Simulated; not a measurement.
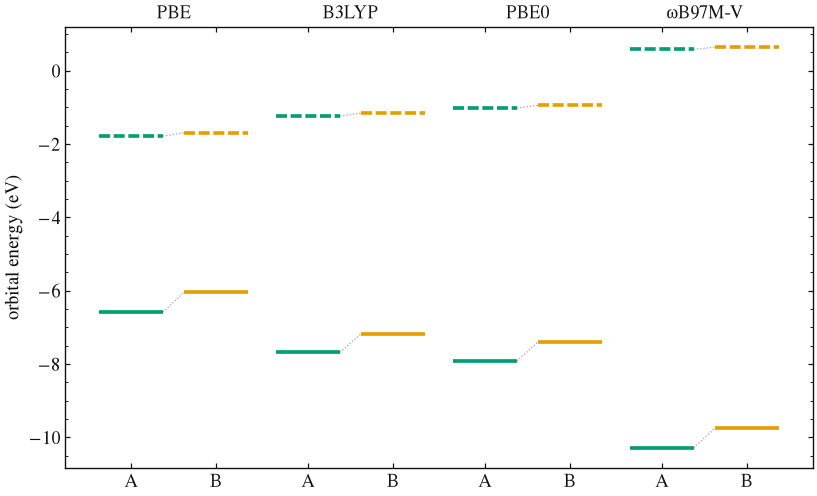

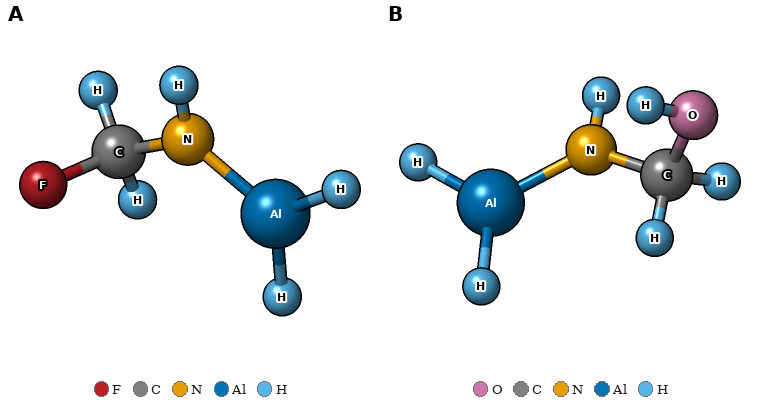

One change: A, CH₅AlFN (SMILES FC[NH][AlH2]), becomes B, CH₆AlNO (SMILES OC[NH][AlH2]). F on C is replaced by OH. HOMO (solid) and LUMO (dashed) computed in def2-TZVPP at PBE0-D4/def2-TZVP geometries, both minima by their frequencies, gas phase. Empty levels above zero depend strongly on the basis.

Q: What does the change do to HOMO and LUMO?

A: PBE: the HOMO rises by 0.55 eV, the LUMO rises by 0.09 eV, and the separation goes from 4.80 to 4.35 eV. B3LYP: the HOMO rises by 0.51 eV, the LUMO rises by 0.08 eV, and the separation goes from 6.45 to 6.02 eV. PBE0: the HOMO rises by 0.53 eV, the LUMO rises by 0.08 eV, and the separation goes from 6.90 to 6.45 eV. ωB97M-V: the HOMO rises by 0.54 eV, the LUMO rises by 0.06 eV, and the separation goes from 10.86 to 10.39 eV.

Q: Do the functionals agree on the effect?

A: They agree on the direction for both levels; the HOMO shift lies between 0.51 and 0.55 eV and the LUMO shift between 0.06 and 0.09 eV, while the separations themselves differ by up to 6.1 eV between functionals.

Note: one conformer of each flexible molecule.
